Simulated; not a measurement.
## What a change does: single-point calculation on C$_{2}$HF$_{3}$

System: C$_{2}$HF$_{3}$.
Method of run 1: RKS PBE-D4/def2-TZVPP.

The geometry comes from this level: PBE0-D4/def2-TZVP. Text and figures count atoms from 1; the logs count them from 0 in places.

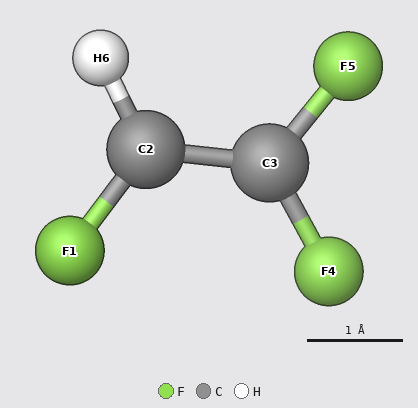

**Figure 1.** The structure as given in the input (ball-and-stick view, seen on its broad side; atoms are numbered from 1 in the order of the input). Bond lengths as drawn: C–C 1.32 Å, C–F 1.31 to 1.33 Å and C–H 1.08 Å.

Input file, run 1:
```yaml
crystal:
  periodic: [false, false, false]
  atoms:
    - {symbol: F, position_ang: [-0.886015, -0.775584, 1.311859]}
    - {symbol: C, position_ang: [-0.353344, 0.181577, 0.553560]}
    - {symbol: C, position_ang: [0.342718, -0.121330, -0.526578]}
    - {symbol: F, position_ang: [0.577847, -1.334065, -0.955275]}
    - {symbol: F, position_ang: [0.885479, 0.786954, -1.303108]}
    - {symbol: H, position_ang: [-0.524588, 1.198448, 0.873443]}
basis:
  gaussian: {orbitals: def2-TZVPP}
hamiltonian: {xc: pbe, dispersion: d4}
output: {forces: true, orbitals: {seedname: orbitals}}
```

Hardware: 2 CPU threads, shared host.

Output (run 1):
```
Functional definition: PBE
  parameter kappa = 0.804
  parameter beta = 0.06672455060314922
  exchange = pbe_x(kappa = kappa, mu = beta*pi^2/3)
  correlation = pbe_c(beta = beta)
887 factors; their error is unknown
mean field evaluation 1: about -10229.7592 eV, gradient 4.5e1 eV
mean field evaluation 2: about -10226.0472 eV, gradient 5.7e1 eV
mean field evaluation 4: about -10233.7453 eV, gradient 3.2e0 eV
mean field evaluation 8: about -10233.7404 eV, gradient 4.2e-1 eV
mean field evaluation 16: about -10233.7406 eV, gradient 1.4e-4 eV
mean field -10233.74060164 eV, -376.0830304318 hartree, gradient 6.2e-5 eV, S^2 0.000000; 0 other end points of the search recorded, 0 dependent functions left out
the calculation of the forces begins
reference -10233.74062582 eV, -376.0830313202 hartree; 20, 20 occupied and 149, 149 virtual orbitals, 887 factors
Total energy: -10233.81985108 eV, -376.0859427951 hartree
Atom 0 at    -0.886015    -0.775584     1.311859 Å, force    -0.317814    -0.524707     0.455085 eV/Å
Atom 1 at    -0.353344     0.181577     0.553560 Å, force    -0.126371     0.445201     0.218614 eV/Å
Atom 2 at     0.342718    -0.121330    -0.526578 Å, force    -0.021431     0.048562     0.035302 eV/Å
Atom 3 at     0.577847    -1.334065    -0.955275 Å, force     0.142934    -0.858901    -0.267510 eV/Å
Atom 4 at     0.885479     0.786954    -1.303108 Å, force     0.364421     0.646143    -0.519220 eV/Å
Atom 5 at    -0.524588     1.198448     0.873443 Å, force    -0.041739     0.243702     0.077728 eV/Å
Dipole moment:    -0.011285     0.223849     0.030094 e Å
```

The input of run 2 differs as follows (lines with − go, lines with + come):
```diff
-hamiltonian: {xc: pbe, dispersion: d4}
+hamiltonian: {xc: {name: B3LYP}, dispersion: d4}
```

Predict how the results change.

The total energies belong to different models, so their difference says nothing on which is more stable or more accurate. The largest force goes from 0.911 to 0.457 eV/Å. The HOMO goes from −6.14 to −7.36 eV. The LUMO goes from −0.44 to 0.27 eV. The dipole moment goes from 1.09 to 1.22 D.

Output (run 2):
```
Functional definition: B3LYP
  parameter a0 = 0.2
  parameter ax = 0.72
  parameter ac = 0.81
  exchange = (1 - a0 - ax)*slater_x + ax*b88_x + a0*exact_x
  correlation = (1 - ac)*vwn_rpa_c + ac*lyp_c
887 factors; their error is unknown
mean field evaluation 1: about -10241.1013 eV, gradient 4.0e1 eV
mean field evaluation 2: about -10240.1324 eV, gradient 4.5e1 eV
mean field evaluation 4: about -10243.8586 eV, gradient 2.2e0 eV
mean field evaluation 8: about -10243.8646 eV, gradient 3.4e-2 eV
mean field evaluation 16: about -10243.8892 eV, gradient 4.3e-4 eV
mean field -10243.88917195 eV, -376.4559835116 hartree, gradient 3.7e-5 eV, S^2 0.000000; 0 other end points of the search recorded, 0 dependent functions left out
the calculation of the forces begins
reference -10243.88934726 eV, -376.4559899541 hartree; 20, 20 occupied and 149, 149 virtual orbitals, 887 factors
Total energy: -10244.01647743 eV, -376.4606619017 hartree
Atom 0 at    -0.886015    -0.775584     1.311859 Å, force    -0.173730    -0.290935     0.248526 eV/Å
Atom 1 at    -0.353344     0.181577     0.553560 Å, force     0.100445     0.388964    -0.130900 eV/Å
Atom 2 at     0.342718    -0.121330    -0.526578 Å, force    -0.198479     0.086004     0.307734 eV/Å
Atom 3 at     0.577847    -1.334065    -0.955275 Å, force     0.077568    -0.420753    -0.142524 eV/Å
Atom 4 at     0.885479     0.786954    -1.303108 Å, force     0.189305     0.316240    -0.270796 eV/Å
Atom 5 at    -0.524588     1.198448     0.873443 Å, force     0.004891    -0.079520    -0.012040 eV/Å
Dipole moment:    -0.018184     0.250863     0.042180 e Å
```

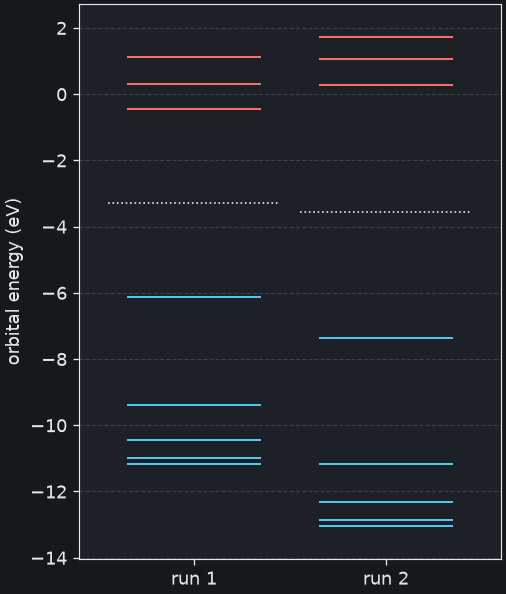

**Figure 2.** The five highest filled and three lowest empty orbital energies of the two runs; the dotted lines part filled from empty levels. The HOMO–LUMO gap is 5.70 eV in run 1 and 7.63 eV in run 2.

The two runs side by side:

```tsv
quantity	run 1	run 2
outcome	converged	converged
total energy (hartree)	−376.085943	−376.460662
HOMO (eV)	−6.14	−7.36
LUMO (eV)	−0.44	0.27
dipole moment (D)	1.09	1.22
largest force (eV/Å)	0.911	0.457
basis functions	169	169
wall time (shared host)	1.2 s	1.8 s
```
